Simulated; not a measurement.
# Hf: from a guess to a relaxed structure, part 2 of 3

The task: take a trial cell of Hf to zero force and stress.

DFT PBE, scalar-relativistic, plane waves, PAW.

## (3) Coarse relaxation

Edit input.yaml of step 2 so:

```diff
@@ -23 +23,6 @@
   eigenvalues: true
+relax:
+  adjacent_minimum: "off"
+  f_tol: 0.04
+  max_steps: 70
+  cell: { stress_2d_tol: 0.16 }
```

Run with:

```bash
dft run input.yaml --threads 1 --pin off --max-ram 2560MiB --backend cpu --events-out ev --progress --plain --runs-dir out
```

Log:

```text
Warning: crystal.periodic: the lattice vector that does not repeat stood 0.000° off the slab's normal, 16.000 Å along it as the deck builds it. The run solves the slab on a vector along the normal, 26.550 Å long, with every atom where it was (on the deck's vector they left 14.62 Å outside them, and the widest stretch free of ions among them is 1.38 Å). A fractional position that the run reports is one of the run's cell, which starts as this one, and not of the deck's: it goes into a deck with that cell's vectors. The slab on that cell runs as it stands in a deck that lists each atom with its symbol and moment, types crystal.periodic and leaves out crystal.checkpoint, crystal.saddle_side, crystal.structure_sha256, crystal.space_group, crystal.setting, crystal.reduce_to_primitive, crystal.supercell, crystal.defects and each atom's wyckoff. Where those keys changed the vectors of the plane, lay the indices of each lattice_plane and lattice_line anew on these rows. Along the normal they count this vector already. An outside_sphere can name other atoms there (type this run's as sites). In the order of the run's atom list the slab is: crystal.lattice: [[4.215884, 0.0, 0.0], [0.0, 4.215884, 0.0], [0.0, 0.0, 26.55003968]]; position: [0.0, 0.5, 0.3272126906290183]; position: [0.5, 0.0, 0.3272126906290183]; position: [0.0, 0.0, 0.2754229435486855];
Warning: RAYON_NUM_THREADS=1 ignored (pool sized by the plan → 1); use --threads N
crystal.periodic: the lattice vector that does not repeat stood 0.000° off the slab's normal, 16.000 Å along it as the deck builds it. The run solves the slab on a vector along the normal, 26.550 Å long, with every atom where it was (on the deck's vector they left 14.62 Å outside them, and the widest stretch free of ions among them is 1.38 Å). A fractional position that the run reports is one of the run's cell, which starts as this one, and not of the deck's: it goes into a deck with that cell's vectors. The slab on that cell runs as it stands in a deck that lists each atom with its symbol and moment, types crystal.periodic and leaves out crystal.checkpoint, crystal.saddle_side, crystal.structure_sha256, crystal.space_group, crystal.setting, crystal.reduce_to_primitive, crystal.supercell, crystal.defects and each atom's wyckoff. Where those keys changed the vectors of the plane, lay the indices of each lattice_plane and lattice_line anew on these rows. Along the normal they count this vector already. An outside_sphere can name other atoms there (type this run's as sites). In the order of the run's atom list the slab is: crystal.lattice: [[4.215884, 0.0, 0.0], [0.0, 4.215884, 0.0], [0.0, 0.0, 26.55003968]]; position: [0.0, 0.5, 0.3272126906290183]; position: [0.5, 0.0, 0.3272126906290183]; position: [0.0, 0.0, 0.2754229435486855];
Engine: dft, x86_64-unknown-linux-gnu
Pseudopotentials: kind: paw
Pseudopotential: Hf, paw, valence charge 26, recommended cutoff 420 eV (normal), Hf.paw
Functional definition: PBE
  parameter kappa = 0.804
  parameter beta = 0.06672455060314922
  exchange = pbe_x(kappa = kappa, mu = beta*pi^2/3)
  correlation = pbe_c(beta = beta)
Crystal: 3 atoms, lattice volume = 471.892 Å³
Basis set: ecut = 420 eV, 9109 PW (Γ), exchange–correlation on 60×60×360 points (8 copies of the dense FFT grid, shifted against one another)
Bands: 47, of which v1, the nominal top of the filled ones, is band 39 counted from 1 (38 counted from 0)
Symmetry: 8 space group operations
Space group: P4mm (ITA 99), of the structure as read, at distance tolerance 7.8e-5 Å
k-points: 6 of 16
Non-local potential: Hf, projectors of the file, l = 0: 3, l = 1: 2, l = 2: 2, l = 3: 3
PAW form: soft (Blöchl's): semilocal exchange-correlation on the pseudo side does not see the compensation charge
PAW one-centre angular grid: Hf, 590 points (default); XC on 64 Gauss nodes
Initial density: superposition of atomic densities (neutral atoms: chi_scale 0, normalization atom), corrected by the library's trained network
Initial wavefunctions: pseudopotential atomic-orbital guess
Functional: x = pbe(κ = 0.804, μ = 0.2195149727645171), c = pbe(β = 0.06672455060314922)
SCF iter   1: F=—  HF=-47156.478183 eV  |F-HF|=—  |Δ(HF+E_count)|=         —  Δρ=5.20e-3  dr2=1.00e0  ethr=1.77e-3  ⟨swp⟩=12.2  Hψ=1499  notcnv=0
preconditioner: auto → LDOS  [metal: Δε(μ)=0.074 eV  Ē_g=11.124 eV  σ=0.100 eV  W_gap=0.39  n_scr=60 (ndim 8)  ℏωp=12.6 eV  f_vac=0.786  D(μ)=4.84/eV (n_scr^D=10)  β→1.0]
SCF iter   2: F=—  HF=-47156.411655 eV  |F-HF|=—  |Δ(HF+E_count)|=   6.65e-2  Δρ=2.99e-3  dr2=2.56e-1  ethr=1.29e-3  ⟨swp⟩=3.5  Hψ=432  notcnv=0  defer=11
SCF iter   3: F=—  HF=-47156.401609 eV  |F-HF|=—  |Δ(HF+E_count)|=   1.00e-2  Δρ=8.74e-4  dr2=1.30e-2  ethr=3.29e-4  ⟨swp⟩=3.2  Hψ=387  notcnv=0  defer=11
SCF iter   4: F=—  HF=-47156.403239 eV  |F-HF|=—  |Δ(HF+E_count)|=   1.63e-3  Δρ=3.98e-4  dr2=2.51e-3  ethr=1.67e-5  ⟨swp⟩=3.0  Hψ=531  notcnv=0  defer=11
SCF iter   5: F=—  HF=-47156.403406 eV  |F-HF|=—  |Δ(HF+E_count)|=   1.67e-4  Δρ=2.54e-4  dr2=5.83e-4  ethr=3.22e-6  ⟨swp⟩=3.0  Hψ=544  notcnv=0  defer=11
SCF iter   6: F=—  HF=-47156.403337 eV  |F-HF|=—  |Δ(HF+E_count)|=   6.89e-5  Δρ=7.94e-5  dr2=3.76e-5  ethr=7.48e-7  ⟨swp⟩=3.2  Hψ=573  notcnv=0  defer=11
SCF iter   7: F=—  HF=-47156.403355 eV  |F-HF|=—  |Δ(HF+E_count)|=   1.82e-5  Δρ=4.72e-5  dr2=3.45e-5  ethr=4.82e-8  ⟨swp⟩=3.2  Hψ=611  notcnv=0  defer=11
SCF iter   8: F=—  HF=-47156.403351 eV  |F-HF|=—  |Δ(HF+E_count)|=   3.86e-6  Δρ=1.90e-5  dr2=1.97e-6  ethr=4.43e-8  ⟨swp⟩=3.5  Hψ=529  notcnv=0  defer=11
SCF iter   9: F=—  HF=-47156.403354 eV  |F-HF|=—  |Δ(HF+E_count)|=   2.55e-6  Δρ=8.57e-6  dr2=3.99e-7  ethr=2.53e-9  ⟨swp⟩=3.3  Hψ=673  notcnv=0  defer=11
SCF iter  10: F=-47156.403355 eV  HF=-47156.403355 eV  |F-HF|=3.16e-7  |Δ(HF+E_count)|=   1.11e-6  Δρ=3.45e-6  dr2=6.87e-8  ethr=1.28e-10  ⟨swp⟩=20.5  Hψ=1909  notcnv=0
SCF 1 converged in 10 iterations: F = -47156.403355 eV  dr2 = 6.87e-8
relax step   1: F+E_penalty+E_count = -47156.40335535 eV  Δ(F+E_penalty+E_count) = +0.000e0 eV  max|allowed force component| = 5.260e0 eV/Å  Δτ_max = 0.0000 Å  P = +7.446 N/m  Ω = 471.892 Å³  fix = [c, alpha, beta]  reactions: c +0.000 N/m  (10 SCF iters, dr2 threshold 1.00e-7 eV, accepted)
Crystal: 3 atoms, lattice volume = 477.223 Å³
Basis set: ecut = 420 eV, 9233 PW (Γ), exchange–correlation on 60×60×360 points (8 copies of the dense FFT grid, shifted against one another)
Initial density: handed on by an earlier stage of this run
Initial wavefunctions: those handed on with the density
iter 1 solved again at ethr=2.16e-3 eV; its pass at ethr=3.10e-3 eV (dr2=1.68e0 eV) is discarded
SCF iter   1: F=—  HF=-47157.817458 eV  |F-HF|=—  |Δ(HF+E_count)|=         —  Δρ=9.13e-3  dr2=1.64e0  ethr=2.16e-3  ⟨swp⟩=2.0  Hψ=1565  notcnv=0
preconditioner: auto → LDOS  [metal: Δε(μ)=0.045 eV  Ē_g=11.061 eV  σ=0.100 eV  W_gap=0.24  n_scr=60 (ndim 8)  ℏωp=12.5 eV  f_vac=0.778  D(μ)=14.38/eV (n_scr^D=114)  β→1.0]
SCF iter   2: F=—  HF=-47157.738663 eV  |F-HF|=—  |Δ(HF+E_count)|=   7.88e-2  Δρ=5.96e-3  dr2=5.50e-1  ethr=2.11e-3  ⟨swp⟩=4.3  Hψ=584  notcnv=0
SCF iter   3: F=—  HF=-47157.693969 eV  |F-HF|=—  |Δ(HF+E_count)|=   4.47e-2  Δρ=2.26e-3  dr2=1.47e-1  ethr=7.05e-4  ⟨swp⟩=3.5  Hψ=620  notcnv=0  defer=7
SCF iter   4: F=—  HF=-47157.693488 eV  |F-HF|=—  |Δ(HF+E_count)|=   4.82e-4  Δρ=1.38e-3  dr2=5.27e-2  ethr=1.89e-4  ⟨swp⟩=2.0  Hψ=351  notcnv=0  defer=7
SCF iter   5: F=—  HF=-47157.692174 eV  |F-HF|=—  |Δ(HF+E_count)|=   1.31e-3  Δρ=6.59e-4  dr2=9.52e-3  ethr=6.75e-5  ⟨swp⟩=2.0  Hψ=384  notcnv=0  defer=7
SCF iter   6: F=—  HF=-47157.692521 eV  |F-HF|=—  |Δ(HF+E_count)|=   3.48e-4  Δρ=3.40e-4  dr2=1.58e-3  ethr=1.22e-5  ⟨swp⟩=2.7  Hψ=311  notcnv=0  defer=7
SCF iter   7: F=—  HF=-47157.692835 eV  |F-HF|=—  |Δ(HF+E_count)|=   3.14e-4  Δρ=1.60e-4  dr2=2.88e-4  ethr=2.02e-6  ⟨swp⟩=2.5  Hψ=481  notcnv=0  defer=7
SCF iter   8: F=—  HF=-47157.692949 eV  |F-HF|=—  |Δ(HF+E_count)|=   1.14e-4  Δρ=1.30e-4  dr2=9.40e-5  ethr=3.69e-7  ⟨swp⟩=3.0  Hψ=640  notcnv=0  defer=7
SCF iter   9: F=—  HF=-47157.692947 eV  |F-HF|=—  |Δ(HF+E_count)|=   2.62e-6  Δρ=5.71e-5  dr2=3.30e-5  ethr=1.20e-7  ⟨swp⟩=3.0  Hψ=570  notcnv=0  defer=7
SCF iter  10: F=—  HF=-47157.692951 eV  |F-HF|=—  |Δ(HF+E_count)|=   4.42e-6  Δρ=2.62e-5  dr2=4.65e-6  ethr=4.24e-8  ⟨swp⟩=3.5  Hψ=571  notcnv=0  defer=8
SCF iter  11: F=—  HF=-47157.692957 eV  |F-HF|=—  |Δ(HF+E_count)|=   5.66e-6  Δρ=1.38e-5  dr2=1.32e-6  ethr=5.96e-9  ⟨swp⟩=3.0  Hψ=619  notcnv=0  defer=8
SCF iter  12: F=—  HF=-47157.692959 eV  |F-HF|=—  |Δ(HF+E_count)|=   1.80e-6  Δρ=7.56e-6  dr2=5.61e-7  ethr=1.69e-9  ⟨swp⟩=2.7  Hψ=508  notcnv=0  defer=8
SCF iter  13: F=-47157.692960 eV  HF=-47157.692960 eV  |F-HF|=4.30e-7  |Δ(HF+E_count)|=   1.01e-6  Δρ=3.90e-6  dr2=9.26e-8  ethr=3.85e-10  ⟨swp⟩=15.5  Hψ=1671  notcnv=0
SCF 2 converged in 13 iterations: F = -47157.692960 eV  dr2 = 9.26e-8
relax step   2: F+E_penalty+E_count = -47157.69296000 eV  Δ(F+E_penalty+E_count) = -1.290e0 eV  max|allowed force component| = 4.356e0 eV/Å  Δτ_max = 0.1950 Å  P = +2.127 N/m  Ω = 477.223 Å³  energy of the carried Pulay correction = -3.177e-4 eV  fix = [c, alpha, beta]  reactions: c +0.000 N/m  (13 SCF iters, dr2 threshold 3.00e-7 eV, accepted)
Crystal: 3 atoms, lattice volume = 476.012 Å³
Basis set: ecut = 420 eV, 9209 PW (Γ), exchange–correlation on 60×60×360 points (8 copies of the dense FFT grid, shifted against one another)
iter 1 solved again at ethr=2.92e-3 eV; its pass at ethr=3.10e-3 eV (dr2=2.28e0 eV) is discarded
SCF iter   1: F=—  HF=-47158.766157 eV  |F-HF|=—  |Δ(HF+E_count)|=         —  Δρ=8.44e-3  dr2=2.37e0  ethr=2.92e-3  ⟨swp⟩=1.7  Hψ=1352  notcnv=0
preconditioner: auto → LDOS  [metal: Δε(μ)=0.043 eV  Ē_g=11.019 eV  σ=0.100 eV  W_gap=0.23  n_scr=60 (ndim 8)  ℏωp=12.5 eV  f_vac=0.767  D(μ)=10.27/eV (n_scr^D=60)  β→1.0]
SCF iter   2: F=—  HF=-47158.659158 eV  |F-HF|=—  |Δ(HF+E_count)|=   1.07e-1  Δρ=5.35e-3  dr2=5.01e-1  ethr=2.92e-3  ⟨swp⟩=3.8  Hψ=419  notcnv=0
SCF iter   3: F=—  HF=-47158.625152 eV  |F-HF|=—  |Δ(HF+E_count)|=   3.40e-2  Δρ=1.65e-3  dr2=4.94e-2  ethr=6.42e-4  ⟨swp⟩=3.7  Hψ=669  notcnv=0  defer=3
SCF iter   4: F=—  HF=-47158.619214 eV  |F-HF|=—  |Δ(HF+E_count)|=   5.94e-3  Δρ=5.31e-4  dr2=5.12e-3  ethr=6.33e-5  ⟨swp⟩=3.2  Hψ=668  notcnv=0  defer=7
SCF iter   5: F=—  HF=-47158.620014 eV  |F-HF|=—  |Δ(HF+E_count)|=   8.01e-4  Δρ=2.84e-4  dr2=5.29e-4  ethr=6.56e-6  ⟨swp⟩=2.5  Hψ=514  notcnv=0  defer=7
SCF iter   6: F=—  HF=-47158.619978 eV  |F-HF|=—  |Δ(HF+E_count)|=   3.65e-5  Δρ=1.39e-4  dr2=1.22e-4  ethr=6.78e-7  ⟨swp⟩=3.2  Hψ=643  notcnv=0  defer=7
SCF iter   7: F=—  HF=-47158.620085 eV  |F-HF|=—  |Δ(HF+E_count)|=   1.07e-4  Δρ=6.43e-5  dr2=1.38e-5  ethr=1.57e-7  ⟨swp⟩=2.8  Hψ=513  notcnv=0  defer=7
SCF iter   8: F=—  HF=-47158.620093 eV  |F-HF|=—  |Δ(HF+E_count)|=   8.71e-6  Δρ=2.57e-5  dr2=2.74e-6  ethr=1.77e-8  ⟨swp⟩=3.0  Hψ=614  notcnv=0  defer=7
SCF iter   9: F=—  HF=-47158.620100 eV  |F-HF|=—  |Δ(HF+E_count)|=   6.94e-6  Δρ=1.58e-5  dr2=1.10e-6  ethr=3.51e-9  ⟨swp⟩=2.8  Hψ=562  notcnv=0  defer=7
SCF iter  10: F=-47158.620100 eV  HF=-47158.620100 eV  |F-HF|=5.13e-7  |Δ(HF+E_count)|=   4.09e-7  Δρ=6.02e-6  dr2=1.89e-7  ethr=3.85e-10  ⟨swp⟩=13.8  Hψ=2049  notcnv=0
SCF 3 converged in 10 iterations: F = -47158.620100 eV  dr2 = 1.89e-7
relax step   3: F+E_penalty+E_count = -47158.62010041 eV  Δ(F+E_penalty+E_count) = -9.271e-1 eV  max|allowed force component| = 1.253e0 eV/Å  Δτ_max = 0.1950 Å  P = -1.939 N/m  Ω = 476.012 Å³  energy of the carried Pulay correction = -2.459e-4 eV  fix = [c, alpha, beta]  reactions: c -0.000 N/m  (10 SCF iters, dr2 threshold 3.00e-7 eV, accepted)
[... 15 lines left out ...]
relax step   4: F+E_penalty+E_count = -47158.76327227 eV  Δ(F+E_penalty+E_count) = -1.432e-1 eV  max|allowed force component| = 4.532e-1 eV/Å  Δτ_max = 0.1130 Å  P = -2.375 N/m  Ω = 460.052 Å³  energy of the carried Pulay correction = +7.187e-4 eV  fix = [c, alpha, beta]  reactions: c -0.000 N/m  (10 SCF iters, dr2 threshold 3.00e-7 eV, accepted)
[... 14 lines left out ...]
relax step   5: F+E_penalty+E_count = -47158.84630754 eV  Δ(F+E_penalty+E_count) = -8.304e-2 eV  max|allowed force component| = 1.129e-1 eV/Å  Δτ_max = 0.0079 Å  P = -0.606 N/m  Ω = 437.844 Å³  energy of the carried Pulay correction = +2.117e-3 eV  fix = [c, alpha, beta]  reactions: c -0.000 N/m  (9 SCF iters, dr2 threshold 3.00e-7 eV, accepted)
[... 14 lines left out ...]
relax step   6: F+E_penalty+E_count = -47158.85561191 eV  Δ(F+E_penalty+E_count) = -9.304e-3 eV  max|allowed force component| = 2.342e-2 eV/Å  Δτ_max = 0.0182 Å  P = +0.074 N/m  Ω = 427.355 Å³  energy of the carried Pulay correction = +2.802e-3 eV  fix = [c, alpha, beta]  reactions: c +0.000 N/m  (9 SCF iters, dr2 threshold 3.00e-7 eV, accepted)
Basis set: ecut = 420 eV, 8329 PW (Γ), exchange–correlation on 54×54×360 points (8 copies of the dense FFT grid, shifted against one another)
Initial wavefunctions: pseudopotential atomic-orbital guess (no wavefunctions were taken with the density)
iter 1 solved again at ethr=1.61e-6 eV; its pass at ethr=3.10e-3 eV (dr2=1.25e-3 eV) is discarded
SCF iter   1: F=—  HF=-47158.854125 eV  |F-HF|=—  |Δ(HF+E_count)|=         —  Δρ=4.00e-5  dr2=1.03e-6  ethr=1.61e-6  ⟨swp⟩=5.0  Hψ=2459  notcnv=0
eigensolver tolerance schedule: the retry pair's looser diagonalisation over-reported the residual by 1210.43 of it (diagonalisation noise at 1.68 of the residual, at the tolerance the schedule requests for it); recorded, not acted on — ethr = c·dr2/N_el stays at c = 1.0e-1
preconditioner: auto → LDOS  [metal: Δε(μ)=0.090 eV  Ē_g=11.249 eV  σ=0.100 eV  W_gap=0.45  n_scr=60 (ndim 8)  ℏωp=13.2 eV  f_vac=0.759  D(μ)=7.41/eV (n_scr^D=42)  β→1.0]
SCF iter   2: F=—  HF=-47158.854287 eV  |F-HF|=—  |Δ(HF+E_count)|=   1.61e-4  Δρ=4.97e-5  dr2=8.71e-6  ethr=1.33e-9  ⟨swp⟩=4.8  Hψ=1078  notcnv=0
SCF iter   3: F=—  HF=-47158.854270 eV  |F-HF|=—  |Δ(HF+E_count)|=   1.64e-5  Δρ=1.00e-5  dr2=5.11e-7  ethr=1.33e-9  ⟨swp⟩=3.8  Hψ=779  notcnv=0
SCF iter   4: F=—  HF=-47158.854270 eV  |F-HF|=—  |Δ(HF+E_count)|=   1.08e-7  Δρ=1.33e-6  dr2=2.16e-8  ethr=6.55e-10  ⟨swp⟩=3.0  Hψ=690  notcnv=0
SCF iter   5: F=—  HF=-47158.854270 eV  |F-HF|=—  |Δ(HF+E_count)|=   1.20e-8  Δρ=8.05e-7  dr2=5.15e-9  ethr=2.76e-11  ⟨swp⟩=3.0  Hψ=685  notcnv=0
SCF iter   6: F=—  HF=-47158.854270 eV  |F-HF|=—  |Δ(HF+E_count)|=   5.29e-9  Δρ=3.01e-7  dr2=2.11e-9  ethr=6.60e-12  ⟨swp⟩=3.0  Hψ=642  notcnv=0
SCF iter   7: F=-47158.854270 eV  HF=-47158.854270 eV  |F-HF|=1.19e-9  |Δ(HF+E_count)|=   1.34e-9  Δρ=1.34e-7  dr2=1.85e-10  ethr=1.00e-12  ⟨swp⟩=10.3  Hψ=1914  notcnv=0
SCF 7 converged in 7 iterations: F = -47158.854270 eV  dr2 = 1.85e-10
relax step   7: F+E_penalty+E_count = -47158.85427004 eV  Δ(F+E_penalty+E_count) = +1.342e-3 eV  max|allowed force component| = 2.396e-2 eV/Å  Δτ_max = 0.0000 Å  P = +0.058 N/m  Ω = 427.355 Å³  fix = [c, alpha, beta]  reactions: c +0.000 N/m  stress off target by 5.82e-2 N/m on what of the cell is left free  SCF on the basis re-selected at this cell (its energy is not comparable with the rows above)  (7 SCF iters)
basis re-selected at this cell: Δ(F+E_penalty+E_count) = +1.342e-3 eV, ΔP = -0.016 N/m vs the last step (what re-selecting the basis moved, of the pressure what is left beyond the Pulay correction that the steps carried, after the strain that the cell walked since its last selection, with what the two solves' SCF thresholds leave and, on support functions, any second-order correction that the steps lacked; it is no measure of the basis error at this ecutwfc). The dense FFT grid was sized anew with the basis: this SCF ran on 27×27×180 points, the steps before it on 30×30×180, so part of this shift can come from that change (see relax.cell in the input reference). This SCF's stress stands 5.82e-2 N/m from its target on what of the cell is left free (relax.cell.stress_2d_tol is 1.60e-1 N/m) and its largest allowed force component is 2.40e-2 eV/Å (relax.f_tol is 4.00e-2 eV/Å): within both
SCF converged after 7 iterations
Free energy (F): -47158.854270 eV
Harris-Foulkes:  -47158.854270 eV  (|F-HF|=1.19e-9)
Internal energy: -47158.817227 eV  (E = F + TS)
E sigma→0 (E₀):  -47158.835748 eV
Entropy (-TS):   -0.037043 eV (-12.348 meV/atom)
Fermi energy:    -3.452496 eV
--- Per-component energies (eV) ---
  E_band       = -1701.099114
  E_kinetic    = 1278.306468
  E_local      = -201274.263821  (includes V_loc(G=0)·N_el)
  E_nonlocal   = -3732.530790
  E_hartree    = 99281.074171
  E_xc         = -898.902092
  E_vxc        = -796.406840  (∫ρ·V_xc dr)
  E_paw        = -20784.776566  (= ΣΔE_a)
  E_vpaw       = 4261.645068  (= ΣTr[D̂ρ^β])
  E_aug_tail   = -0.000004  (compensation charges beyond the density's cutoff)
  E_ewald      = 78972.275407
  E_smearing   = -0.037043  (= −TS)
  E_closure    = -0.000000  (closes the sum)
  Σ components = -47158.854270   (vs F -47158.854270, Δ=0.00e0)
--- Forces (eV/Å), atoms counted from 1 ---
  atom   1  Hf     0.00000000     0.00000000     0.01197672
  atom   2  Hf    -0.00000000    -0.00000000     0.01197672
  atom   3  Hf    -0.00000000     0.00000000    -0.02396653
  max |Σ_I F_I| component: 1.31e-5 eV/Å
--- 2D stress c σ (N/m, compression-positive) ---
        0.058224      -0.000000      -0.000000
       -0.000000       0.058224       0.000000
       -0.000000       0.000000       0.000000
  P = ½ c Tr σ = 0.0582 N/m
--- Band table (eV; the first three rows and the last of 6) ---
  k-point 0: bands = ["-65.7817", "-65.0279", "-64.8678", "-34.5875", "-34.4615", "-34.4615", "-34.0849", "-34.0849", "-33.7285", "-33.5650", "-33.1485", "-33.1485", "-15.7775", "-15.7756", "-15.7756", "-15.7738", "-15.7597", "-15.7441", "-15.7441", "-15.0043", "-14.9946", "-14.9946", "-14.9786", "-14.9532", "-14.9530", "-14.9530", "-14.9488", "-14.9103", "-14.9103", "-14.9003", "-14.8920", "-14.8920", "-14.8842", "-9.0255", "-6.4187", "-6.1939", "-4.7891", "-3.9675", "-3.9475", "-3.9475", "-3.6550", "-2.8715", "-0.7318", "-0.6710", "-0.6710", "-0.5514", "-0.3115"]
  k-point 1: bands = ["-65.7809", "-65.0046", "-64.8914", "-34.5903", "-34.4681", "-34.4390", "-33.9847", "-33.9732", "-33.7021", "-33.5851", "-33.3103", "-33.2997", "-15.7774", "-15.7761", "-15.7753", "-15.7740", "-15.7591", "-15.7467", "-15.7430", "-14.9958", "-14.9873", "-14.9861", "-14.9661", "-14.9564", "-14.9531", "-14.9496", "-14.9447", "-14.9201", "-14.9151", "-14.9080", "-14.9070", "-14.9055", "-14.8994", "-8.1383", "-5.7138", "-5.6201", "-4.1565", "-4.1332", "-3.8337", "-3.6403", "-3.1847", "-2.5430", "-1.8809 (-1.8809°)", "-1.4586 (-1.4586°)", "-0.6095 (-0.6103°)", "-0.4217", "-0.1434"]
  k-point 2: bands = ["-65.7802", "-64.9485", "-64.9477", "-34.5870", "-34.4856", "-34.4218", "-33.7402", "-33.7073", "-33.6836", "-33.6303", "-33.5995", "-33.5781", "-15.7776", "-15.7762", "-15.7750", "-15.7742", "-15.7586", "-15.7492", "-15.7418", "-14.9780", "-14.9773", "-14.9740", "-14.9728", "-14.9480", "-14.9476", "-14.9341", "-14.9340", "-14.9314", "-14.9287", "-14.9271", "-14.9251", "-14.9228", "-14.9174", "-6.5027", "-5.6982", "-4.5937", "-3.9051", "-3.7876", "-3.3872", "-3.2929", "-2.8436", "-2.4313", "-1.8139", "-1.5888", "-1.5044", "-0.8535", "-0.4105"]
  k-point 5: bands = ["-65.7788", "-64.9477", "-64.9477", "-34.7119", "-34.4797", "-34.4797", "-34.3414", "-34.0459", "-33.6288", "-33.6288", "-33.0910", "-33.0102", "-15.7770", "-15.7770", "-15.7750", "-15.7749", "-15.7571", "-15.7467", "-15.7467", "-15.0078", "-15.0035", "-14.9979", "-14.9898", "-14.9898", "-14.9611", "-14.9473", "-14.9346", "-14.9346", "-14.9077", "-14.9034", "-14.9034", "-14.8543", "-14.8473", "-5.5916", "-5.5916", "-5.3342", "-5.2609", "-2.9636", "-2.9056", "-2.6662", "-2.6662", "-2.1710", "-2.1710", "-0.7595", "-0.3892", "-0.3175", "0.0181"]
  ° read free of the cell's end (the report's vacuum.weakly_bound_levels)
--- Relaxed structure (6 steps of the walk, 6 accepted, 1 SCFs on fresh bases) ---
  F+E_penalty+E_count = -47158.85427004 eV   max|allowed force component| = 2.396e-2 eV/Å   (the final SCF, on the basis selected at the relaxed cell)
  cell:  # Å, volume = 427.3551 Å³
    - [4.012008811091365, -2.0858271080808636e-34, 6.349717727206172e-128]
    - [-2.0858271080808636e-34, 4.012008811091365, 0.0]
    - [3.99881158053977e-127, 0.0, 26.55003968]
  atoms:
    - { symbol: Hf, position: [1.4513776772511487e-34, 0.5, 0.33687914971453187] }
    - { symbol: Hf, position: [0.5, -1.745659854898205e-162, 0.33687914971453187] }
    - { symbol: Hf, position: [-1.8106531350624985e-34, 2.0590230357872116e-84, 0.2560900253776582] }
```

Run time: 2.2 min. Hardware: 1 thread of Intel Xeon at 2.70GHz, shared host; peak memory 0.59 GiB.

The steps of the relaxation:

```csv
step,energy from step 1 (eV/cell),largest force component (eV/Å),area (Å²)
1,0.0000,5.2603,17.774
2,-1.2896,4.3561,17.974
3,-2.2167,1.2531,17.929
4,-2.3599,0.4532,17.328
5,-2.4430,0.1129,16.491
6,-2.4523,0.0234,16.096
7,-2.4509,0.0240,16.096
```

Step 1 is the start. The plane-wave basis is chosen anew at step 7, where the geometry repeats and the energy can jump. The program itself set the box along c to 26.6 Å, to cut off the images.

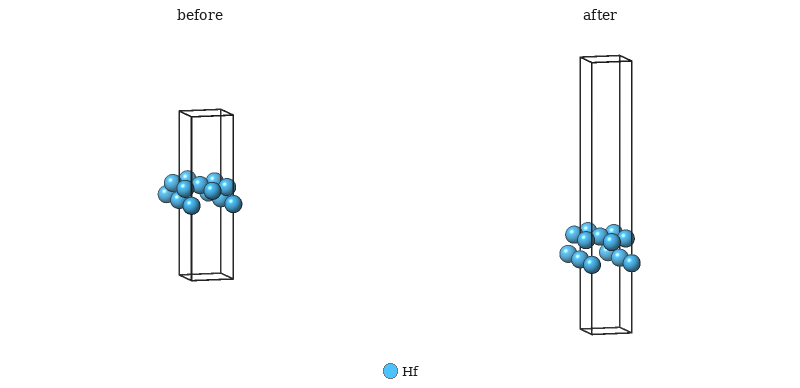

The sheet before (left) and after (right) the relaxation, at one scale.

```csv
,before,after
a (Å),4.216,4.012
b (Å),4.216,4.012
γ (°),90.0,90.0
area (Å²/atom),5.92,5.37
thickness between outermost nuclei (Å),1.38,2.14
shortest distance (Å),2.517,2.837
layer group,p4mm (No. 55),p4mm (No. 55)
```

(Continued in part 3 of 3.)
